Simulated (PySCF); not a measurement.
# CH6B2OS: NMR shifts, electronic excitations and K edges in gas and solvents

Aim: compute the NMR shifts, electronic excitations and K edges of CH6B2OS (`BOBSC`), and see what a dielectric continuum does where one was used.

The runs use PySCF 2.14.0, with density-fitted response routines of our own; the level of theory stands in each step. All values are computed, except where a source is named. Atoms are numbered from 0 throughout.

### Step 1. The molecule as given

11 atoms, charge 0, multiplicity 1; geometry from: GFN2-xTB.

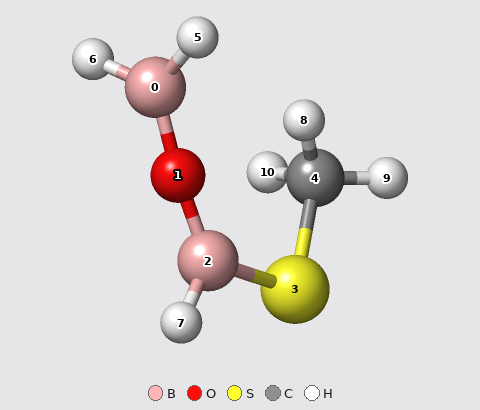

As it starts; boron pink, oxygen red, sulfur yellow, carbon grey, hydrogen white, atoms numbered.

### Step 2. Optimising the geometry at PBE0-D3(BJ)/def2-SVP

The job: settings as JSON, then the geometry in Å.

```
{"job": {"xc": "PBE0", "basis": "def2-SVP", "d3": "d3bj", "grid": 1, "kind": "geom"}, "charge": 0, "multiplicity": 1}
B      1.806834    -0.585017     0.309720
O      1.141516     0.312323    -0.358528
B      0.366093     1.174320    -0.946795
S     -1.427179     1.136770    -0.707199
C     -1.675328    -0.316185     0.374108
H      2.193947    -0.326208     1.394863
H      2.017373    -1.635475    -0.184080
H      0.781388     2.018445    -1.646750
H     -0.806465    -0.460325     1.009356
H     -2.556761    -0.123433     0.976270
H     -1.835993    -1.192544    -0.246928
```

Standard output:

```text
step   0  E = -564.33440061  max force = 0.034412
step   1  E = -564.33910261  max force = 0.007870
step   2  E = -564.33922770  max force = 0.001903
step   3  E = -564.33925840  max force = 0.001934
step   4  E = -564.33932229  max force = 0.002353
step   5  E = -564.33942517  max force = 0.003227
step   6  E = -564.33952499  max force = 0.004599
step   7  E = -564.33959579  max force = 0.002820
step   8  E = -564.33963226  max force = 0.000304
step   9  E = -564.33963310  max force = 0.000404
optimisation converged
```

It took 54 s on 1 thread, shared host.

Along the way:

| step | energy from step 0 (eV) | largest force component (eV/Å) |
| --- | --- | --- |
| 0 | 0.0000 | 1.7695 |
| 1 | -0.1279 | 0.4047 |
| 2 | -0.1314 | 0.0979 |
| 3 | -0.1322 | 0.0995 |
| 4 | -0.1339 | 0.1210 |
| 5 | -0.1367 | 0.1659 |
| 6 | -0.1394 | 0.2365 |
| 7 | -0.1414 | 0.1450 |
| 8 | -0.1424 | 0.0156 |
| 9 | -0.1424 | 0.0208 |

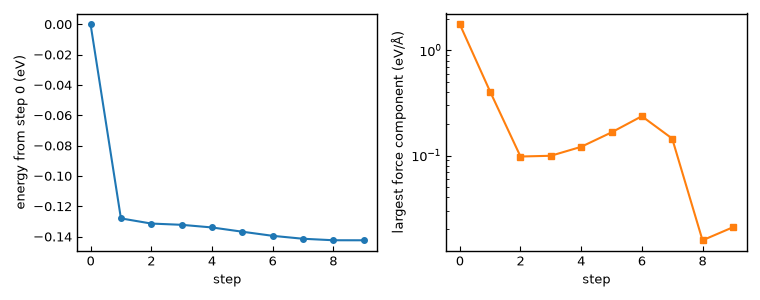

Energy and largest force along the relaxation.

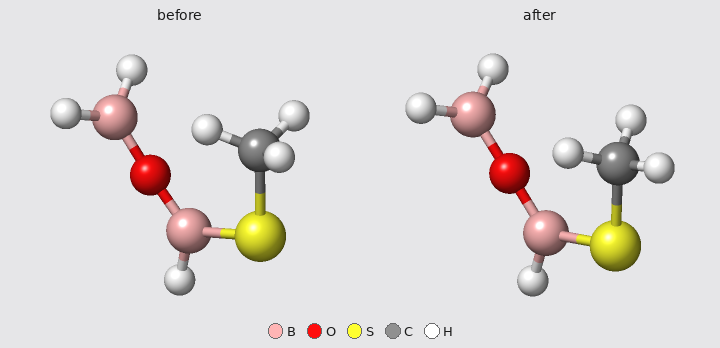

The geometry before (left) and after (right).

Distances of close pairs at the start and the end, largest changes first:

```csv
bond,before (Å),after (Å),change (Å)
O1–B2,1.300,1.342,+0.041
B2–H7,1.173,1.207,+0.034
B0–O1,1.302,1.333,+0.032
B0–H6,1.180,1.211,+0.031
B0–H5,1.181,1.211,+0.030
B2–S3,1.810,1.794,-0.015
C4–H9,1.085,1.097,+0.013
S3–C4,1.828,1.816,-0.012
```

The final coordinates are the input of the step that follows.

| at the end point | value |
| --- | --- |
| point group (found at 0.08 Å tolerance) | Cs |
| rotational constants (GHz, main isotopes) | 7.827, 2.524, 1.966 |
| dipole moment (D) | 1.36 |

### Step 3. NMR shieldings: PBE0/pcSseg-1 in dimethylsulfoxide

The job: settings as JSON, then the geometry in Å.

```
{"job": {"kind": "nmr", "xc": "PBE0", "basis": "pcSseg-1", "solvent": "dimethylsulfoxide", "pop": true}, "charge": 0, "multiplicity": 1}
B      1.874216    -0.881454     0.484023
O      1.115974     0.051008    -0.093393
B      0.373903     0.996732    -0.688871
S     -1.403823     1.100395    -0.469732
C     -1.763935    -0.286819     0.644957
H      2.335039    -0.660501     1.582103
H      2.069072    -1.921134    -0.105860
H      0.891022     1.820616    -1.402856
H     -1.226005    -0.178423     1.596321
H     -2.843205    -0.270947     0.842780
H     -1.501750    -1.245711     0.177761
```

With the program's defaults for keys left out, this is: GIAO PBE0/pcSseg-1 NMR shielding, non-relativistic, IEF-PCM dimethylsulfoxide.

Standard output:

```text
coarse grid: 9688 points
cycle   1  E = -564.4453068286  dE =  3.742e-01  |g| = 5.661e-01  |ddm| = 2.772e+00
cycle   2  E = -564.3351218592  dE =  1.102e-01  |g| = 9.618e-01  |ddm| = 8.867e-01
cycle   3  E = -564.5033276403  dE = -1.682e-01  |g| = 6.884e-02  |ddm| = 5.842e-01
cycle   4  E = -564.5042629591  dE = -9.353e-04  |g| = 2.707e-02  |ddm| = 8.276e-02
cycle   5  E = -564.5044357720  dE = -1.728e-04  |g| = 5.416e-03  |ddm| = 2.929e-02
cycle   6  E = -564.5044438047  dE = -8.033e-06  |g| = 1.690e-03  |ddm| = 6.855e-03
final grid: 88816 points
cycle   7  E = -564.5451491241  dE = -2.742e-05  |g| = 9.998e-03  |ddm| = 2.201e-02
cycle   8  E = -564.5451336664  dE =  1.546e-05  |g| = 1.353e-02  |ddm| = 1.530e-02
cycle   9  E = -564.5451705336  dE = -3.687e-05  |g| = 1.460e-03  |ddm| = 8.574e-03
cycle  10  E = -564.5451709744  dE = -4.408e-07  |g| = 2.215e-04  |ddm| = 1.177e-03
cycle  11  E = -564.5451709840  dE = -9.640e-09  |g| = 6.324e-05  |ddm| = 1.995e-04
cycle  12  E = -564.5451709851  dE = -1.085e-09  |g| = 2.152e-05  |ddm| = 7.269e-05
cycle  13  E = -564.5451709852  dE = -1.169e-10  |g| = 3.592e-06  |ddm| = 2.453e-05
converged SCF energy = -564.5451709852

GIAO shielding tensors (ppm)
atom      isotropic    diamagn.    paramagn.     s11        s22        s33       span
  0 B       57.200     195.893    -138.693      9.132     55.932    106.537     97.405
  1 O       27.303     391.316    -364.013   -132.891     72.720    142.080    274.971
  2 B       61.177     195.892    -134.716      9.773     70.854    102.903     93.131
  3 S      548.133    1058.655    -510.521    344.864    608.534    691.003    346.139
  4 C      173.335     251.541     -78.205    162.790    168.049    189.166     26.376
  5 H       25.789      29.428      -3.639     25.045     25.430     26.892      1.847
  6 H       25.794      29.622      -3.827     25.051     25.436     26.895      1.844
  7 H       25.598      27.922      -2.324     23.466     23.620     29.707      6.241
  8 H       29.024      30.863      -1.838     24.011     26.827     36.236     12.225
  9 H       29.306      28.541       0.765     23.791     26.772     37.354     13.564
 10 H       29.035      31.011      -1.976     24.039     26.721     36.344     12.305
```

Run time: 14 s. Hardware: 1 thread, shared host.

The references, computed at this level on geometries of the same kind, shield at (ppm): 1H TMS 31.24, 13C TMS 185.5, 17O H2O 343.1, 11B BF3·OEt2 101.4, 33S CS2 495. Their shielding less the atom's gives the shift. The references are single molecules in the same continuum, so shifts against H2O, NH3, PH3, H3PO4 or CFCl3 are not on the usual liquid scales and can be off by tens of ppm. Atoms listed in one row are averaged.

```csv
atoms,environment,σ (ppm),δ (ppm)
C4,methyl carbon bonded to S,173.3,12.1
H7,"hydrogen on a boron bonded to O, S",25.60,5.64
"H5, H6",hydrogen on a boron bonded to O,25.79,5.45
"H8, H9, H10",hydrogen on a methyl carbon bonded to S,29.12,2.12
B0,"boron bonded to O, 2 H",57.2,44.2
B2,"boron bonded to O, S, H",61.2,40.2
O1,oxygen bonded to 2 B,27.3,315.8
S3,"sulfur bonded to C, B",548,-53
```

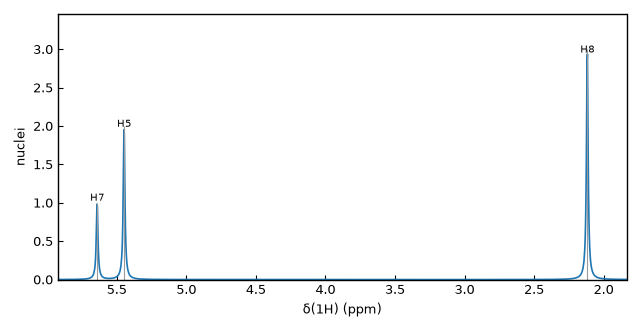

1H lines at the computed shifts, without couplings. Lines are broadened to a width of 0.01 ppm (Lorentzian).

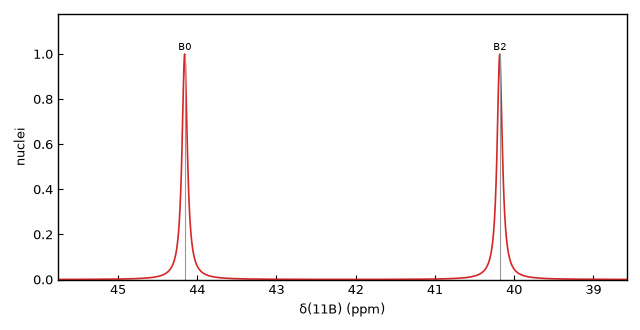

11B lines at the computed shifts, without couplings. Lines are broadened to a width of 0.08 ppm (Lorentzian).

The run also stored atomic charges by several schemes (e):

| atoms | Mulliken | IAO | Hirshfeld | ESP fit |
| --- | --- | --- | --- | --- |
| B0 | 0.28 | 0.17 | 0.20 | 0.23 |
| O1 | -0.39 | -0.33 | -0.16 | -0.05 |
| B2 | 0.31 | 0.09 | 0.15 | 0.13 |
| S3 | -0.22 | 0.06 | -0.06 | -0.25 |
| C4 | -0.41 | -0.50 | -0.11 | -0.24 |

Hirshfeld charges:

| atom | value (e) |
| --- | --- |
| B0 | 0.20 |
| O1 | -0.16 |
| B2 | 0.15 |
| S3 | -0.06 |
| C4 | -0.11 |
| H5 | -0.06 |
| H6 | -0.06 |
| H7 | -0.06 |
| H8 | 0.05 |
| H9 | 0.06 |
| H10 | 0.05 |

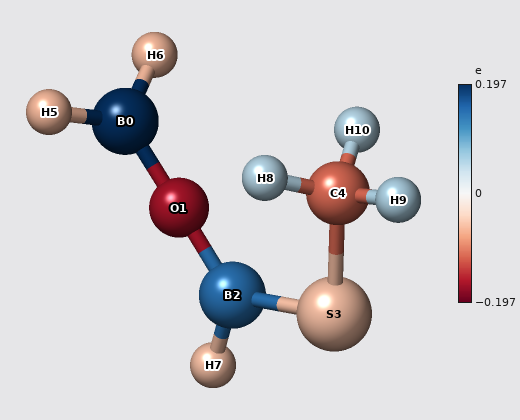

Hirshfeld charges, as colours on the atoms.

Mayer bond orders: B0–O1 1.19, O1–B2 1.12, B2–S3 1.17, S3–C4 0.99.

### Step 4. Nuclear shieldings: PBE0/pcSseg-1 in water

Same as in step 3 but for these lines:

```diff
@@ -1,2 +1,2 @@
-{"job": {"kind": "nmr", "xc": "PBE0", "basis": "pcSseg-1", "solvent": "dimethylsulfoxide", "pop": true}, "charge": 0, "multiplicity": 1}
+{"job": {"kind": "nmr", "xc": "PBE0", "basis": "pcSseg-1", "solvent": "water", "pop": false}, "charge": 0, "multiplicity": 1}
 B      1.874216    -0.881454     0.484023
```

Level: GIAO PBE0/pcSseg-1 NMR shielding, non-relativistic, IEF-PCM water.

Standard output:

```text
coarse grid: 9688 points
cycle   1  E = -564.4453599022  dE =  3.741e-01  |g| = 5.661e-01  |ddm| = 2.772e+00
cycle   2  E = -564.3352091424  dE =  1.102e-01  |g| = 9.617e-01  |ddm| = 8.868e-01
cycle   3  E = -564.5033834918  dE = -1.682e-01  |g| = 6.874e-02  |ddm| = 5.840e-01
cycle   4  E = -564.5043154566  dE = -9.320e-04  |g| = 2.703e-02  |ddm| = 8.254e-02
cycle   5  E = -564.5044876794  dE = -1.722e-04  |g| = 5.403e-03  |ddm| = 2.921e-02
cycle   6  E = -564.5044956703  dE = -7.991e-06  |g| = 1.688e-03  |ddm| = 6.829e-03
final grid: 88816 points
cycle   7  E = -564.5452007146  dE = -2.743e-05  |g| = 9.998e-03  |ddm| = 2.201e-02
cycle   8  E = -564.5451852899  dE =  1.542e-05  |g| = 1.352e-02  |ddm| = 1.529e-02
cycle   9  E = -564.5452221268  dE = -3.684e-05  |g| = 1.461e-03  |ddm| = 8.568e-03
cycle  10  E = -564.5452225681  dE = -4.413e-07  |g| = 2.210e-04  |ddm| = 1.176e-03
cycle  11  E = -564.5452225777  dE = -9.597e-09  |g| = 6.328e-05  |ddm| = 1.992e-04
cycle  12  E = -564.5452225788  dE = -1.088e-09  |g| = 2.148e-05  |ddm| = 7.270e-05
cycle  13  E = -564.5452225789  dE = -1.123e-10  |g| = 3.588e-06  |ddm| = 2.449e-05
converged SCF energy = -564.5452225789

GIAO shielding tensors (ppm)
atom      isotropic    diamagn.    paramagn.     s11        s22        s33       span
  0 B       57.206     195.890    -138.685      9.148     55.934    106.535     97.387
  1 O       27.322     391.311    -363.989   -132.817     72.797    141.987    274.804
  2 B       61.180     195.890    -134.710      9.787     70.849    102.904     93.116
  3 S      548.271    1058.663    -510.392    344.970    608.607    691.237    346.267
  4 C      173.339     251.539     -78.201    162.784    168.042    189.190     26.406
  5 H       25.789      29.428      -3.639     25.045     25.431     26.892      1.847
  6 H       25.795      29.622      -3.827     25.051     25.437     26.896      1.844
  7 H       25.599      27.923      -2.324     23.466     23.620     29.710      6.243
  8 H       29.020      30.857      -1.837     24.005     26.821     36.234     12.229
  9 H       29.303      28.537       0.766     23.786     26.768     37.355     13.569
 10 H       29.031      31.006      -1.975     24.034     26.716     36.342     12.309
```

Wall time 10 s (1 thread, shared host).

In short: δ C4 12.2, B0 44.2, B2 40.2, O1 315.9, H7 5.64, H5 5.45 ppm (means over like atoms).

### Step 5. TDDFT and polarisability: CAM-B3LYP/def2-SVPD

Same as in step 4 but for these lines:

```diff
@@ -1,2 +1,2 @@
-{"job": {"kind": "nmr", "xc": "PBE0", "basis": "pcSseg-1", "solvent": "water", "pop": false}, "charge": 0, "multiplicity": 1}
+{"job": {"kind": "uv", "xc": "CAM-B3LYP", "basis": "def2-SVPD", "dynamic": true, "nstates": 6, "ntriplets": 0}, "charge": 0, "multiplicity": 1}
 B      1.874216    -0.881454     0.484023
```

Method: TDDFT CAM-B3LYP/def2-SVPD, vertical, gas phase, core orbitals frozen in the response.

Standard output:

```text
coarse grid: 9688 points
cycle   1  E = -564.4689663190  dE =  4.303e-01  |g| = 5.804e-01  |ddm| = 4.297e+00
cycle   2  E = -564.4262960346  dE =  4.267e-02  |g| = 7.974e-01  |ddm| = 1.129e+00
cycle   3  E = -564.5387349912  dE = -1.124e-01  |g| = 5.545e-02  |ddm| = 5.604e-01
cycle   4  E = -564.5394447706  dE = -7.098e-04  |g| = 2.777e-02  |ddm| = 1.454e-01
cycle   5  E = -564.5396803408  dE = -2.356e-04  |g| = 4.254e-03  |ddm| = 5.369e-02
cycle   6  E = -564.5396859179  dE = -5.577e-06  |g| = 9.053e-04  |ddm| = 1.064e-02
final grid: 88816 points
cycle   7  E = -564.6131407960  dE = -2.278e-05  |g| = 1.700e-03  |ddm| = 5.518e-02
cycle   8  E = -564.6131410102  dE = -2.142e-07  |g| = 1.600e-03  |ddm| = 7.238e-03
cycle   9  E = -564.6131416741  dE = -6.639e-07  |g| = 1.558e-04  |ddm| = 2.331e-03
cycle  10  E = -564.6131416822  dE = -8.094e-09  |g| = 8.641e-05  |ddm| = 4.361e-04
cycle  11  E = -564.6131416839  dE = -1.644e-09  |g| = 3.310e-05  |ddm| = 1.211e-04
cycle  12  E = -564.6131416841  dE = -2.387e-10  |g| = 5.481e-06  |ddm| = 4.477e-05
converged SCF energy = -564.6131416841

Static polarisability (au): isotropic 68.037, principal 53.773 69.087 81.253

Singlet excitations
state   eV       nm        f      main configurations
  1   5.6586    219.1   0.00049   H->L 0.59, H-2->L 0.38
  2   6.2547    198.2   0.19518   H->L+1 0.94
  3   6.3109    196.5   0.00407   H->L+2 0.65, H->L+4 0.12
  4   6.8012    182.3   0.00751   H-2->L 0.54, H->L 0.38
  5   6.8606    180.7   0.00048   H-1->L+1 0.87
  6   7.0877    174.9   0.05639   H->L+3 0.56, H->L+2 0.16, H->L+7 0.10
```

It took 20 s on 1 thread, shared host.

Frontier orbitals and where they lie:

```
orbital      eV                      atoms
 HOMO−3  -11.12  S3 33 %, C4 19 %, B2 17 %
 HOMO−2  -10.45  B0 30 %, O1 23 %, H5 16 %
 HOMO−1  -10.13  S3 47 %, B2 17 %, O1 15 %
   HOMO   -8.67  S3 62 %, B2 10 %, C4 10 %
   LUMO    0.12  B0 44 %, O1 23 %, H5 11 %
 LUMO+1    0.72  B2 36 %, S3 23 %, O1 22 %
 LUMO+2    0.83  B0 24 %, B2 23 %, S3 20 %
```

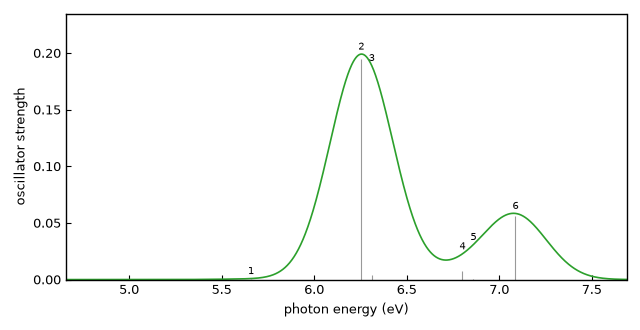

Absorption spectrum from the 6 singlet states computed; above the last one it falls off for lack of states. Lines are broadened to a width of 0.40 eV (Gaussian).

Ground-state properties from the same run:

```
           property  computed
  dipole moment (D)      1.38
polarisability (Å³)     10.08
 HOMO–LUMO gap (eV)      8.79
      −ε(HOMO) (eV)      8.67
C6 with itself (au)      1721
```

### Step 6. TDDFT and polarisability: CAM-B3LYP/def2-SVPD in dimethylsulfoxide

Same as in step 5 but for these lines:

```diff
@@ -1,2 +1,2 @@
-{"job": {"kind": "uv", "xc": "CAM-B3LYP", "basis": "def2-SVPD", "dynamic": true, "nstates": 6, "ntriplets": 0}, "charge": 0, "multiplicity": 1}
+{"job": {"kind": "uv", "xc": "CAM-B3LYP", "basis": "def2-SVPD", "solvent": "dimethylsulfoxide", "nstates": 6, "ntriplets": 0}, "charge": 0, "multiplicity": 1}
 B      1.874216    -0.881454     0.484023
```

Method: TDDFT CAM-B3LYP/def2-SVPD, vertical, IEF-PCM dimethylsulfoxide (non-equilibrium linear response), core orbitals frozen in the response.

Standard output:

```text
coarse grid: 9688 points
cycle   1  E = -564.4736725913  dE =  4.260e-01  |g| = 5.781e-01  |ddm| = 4.298e+00
cycle   2  E = -564.4303003370  dE =  4.337e-02  |g| = 7.956e-01  |ddm| = 1.137e+00
cycle   3  E = -564.5423351193  dE = -1.120e-01  |g| = 4.828e-02  |ddm| = 5.616e-01
cycle   4  E = -564.5429059856  dE = -5.709e-04  |g| = 2.255e-02  |ddm| = 1.283e-01
cycle   5  E = -564.5430564617  dE = -1.505e-04  |g| = 3.435e-03  |ddm| = 4.926e-02
cycle   6  E = -564.5430602470  dE = -3.785e-06  |g| = 7.459e-04  |ddm| = 9.706e-03
final grid: 88816 points
cycle   7  E = -564.6164929034  dE = -2.288e-05  |g| = 1.647e-03  |ddm| = 5.504e-02
cycle   8  E = -564.6164931841  dE = -2.808e-07  |g| = 1.475e-03  |ddm| = 7.298e-03
cycle   9  E = -564.6164937259  dE = -5.417e-07  |g| = 1.822e-04  |ddm| = 2.050e-03
cycle  10  E = -564.6164937335  dE = -7.564e-09  |g| = 1.286e-04  |ddm| = 4.320e-04
cycle  11  E = -564.6164937369  dE = -3.464e-09  |g| = 2.918e-05  |ddm| = 1.455e-04
cycle  12  E = -564.6164937371  dE = -2.208e-10  |g| = 5.824e-06  |ddm| = 4.785e-05
converged SCF energy = -564.6164937371

Static polarisability (au): isotropic 90.324, principal 73.933 91.260 105.778

Singlet excitations
state   eV       nm        f      main configurations
  1   5.7337    216.2   0.00076   H->L 0.55, H-2->L 0.41
  2   6.1888    200.3   0.26179   H->L+1 0.95
  3   6.4148    193.3   0.00560   H->L+2 0.56, H->L+4 0.15, H->L+3 0.13
  4   6.8322    181.5   0.00579   H-1->L+1 0.76
  5   6.8634    180.6   0.03258   H-2->L 0.34, H->L 0.31, H->L+3 0.17
  6   7.0692    175.4   0.05524   H->L+3 0.40, H->L+2 0.18, H-2->L 0.16
```

Wall time 18 s (1 thread, shared host).

This run: HOMO -8.65 eV, LUMO 0.28 eV; lowest singlet 5.73 eV.

### Step 7. Ultraviolet spectrum: CAM-B3LYP/def2-SVPD in water

Same as in step 6 but for these lines:

```diff
@@ -1,2 +1,2 @@
-{"job": {"kind": "uv", "xc": "CAM-B3LYP", "basis": "def2-SVPD", "solvent": "dimethylsulfoxide", "nstates": 6, "ntriplets": 0}, "charge": 0, "multiplicity": 1}
+{"job": {"kind": "uv", "xc": "CAM-B3LYP", "basis": "def2-SVPD", "solvent": "water", "nstates": 6, "ntriplets": 0}, "charge": 0, "multiplicity": 1}
 B      1.874216    -0.881454     0.484023
```

Method: TDDFT CAM-B3LYP/def2-SVPD, vertical, IEF-PCM water (non-equilibrium linear response), core orbitals frozen in the response.

Standard output:

```text
coarse grid: 9688 points
cycle   1  E = -564.4737332023  dE =  4.259e-01  |g| = 5.781e-01  |ddm| = 4.298e+00
cycle   2  E = -564.4303611420  dE =  4.337e-02  |g| = 7.956e-01  |ddm| = 1.137e+00
cycle   3  E = -564.5423890181  dE = -1.120e-01  |g| = 4.820e-02  |ddm| = 5.616e-01
cycle   4  E = -564.5429584402  dE = -5.694e-04  |g| = 2.250e-02  |ddm| = 1.281e-01
cycle   5  E = -564.5431081519  dE = -1.497e-04  |g| = 3.426e-03  |ddm| = 4.921e-02
cycle   6  E = -564.5431119207  dE = -3.769e-06  |g| = 7.439e-04  |ddm| = 9.704e-03
final grid: 88816 points
cycle   7  E = -564.6165442103  dE = -2.288e-05  |g| = 1.647e-03  |ddm| = 5.503e-02
cycle   8  E = -564.6165444916  dE = -2.814e-07  |g| = 1.475e-03  |ddm| = 7.301e-03
cycle   9  E = -564.6165450329  dE = -5.413e-07  |g| = 1.825e-04  |ddm| = 2.048e-03
cycle  10  E = -564.6165450405  dE = -7.567e-09  |g| = 1.290e-04  |ddm| = 4.322e-04
cycle  11  E = -564.6165450439  dE = -3.485e-09  |g| = 2.914e-05  |ddm| = 1.460e-04
cycle  12  E = -564.6165450442  dE = -2.187e-10  |g| = 5.837e-06  |ddm| = 4.791e-05
converged SCF energy = -564.6165450442

Static polarisability (au): isotropic 90.725, principal 74.372 91.627 106.176

Singlet excitations
state   eV       nm        f      main configurations
  1   5.7392    216.0   0.00073   H->L 0.55, H-2->L 0.41
  2   6.2106    199.6   0.24700   H->L+1 0.95
  3   6.4216    193.1   0.00500   H->L+2 0.55, H->L+4 0.15, H->L+3 0.14
  4   6.8379    181.3   0.00384   H-1->L+1 0.79
  5   6.8690    180.5   0.03110   H-2->L 0.35, H->L 0.32, H->L+3 0.17
  6   7.0780    175.2   0.05304   H->L+3 0.41, H->L+2 0.19, H-2->L 0.15
```

It took 18 s on 1 thread, shared host.

In short: HOMO -8.65 eV, LUMO 0.28 eV; lowest singlet 5.74 eV.

(Part 1 of 2 ends here.)
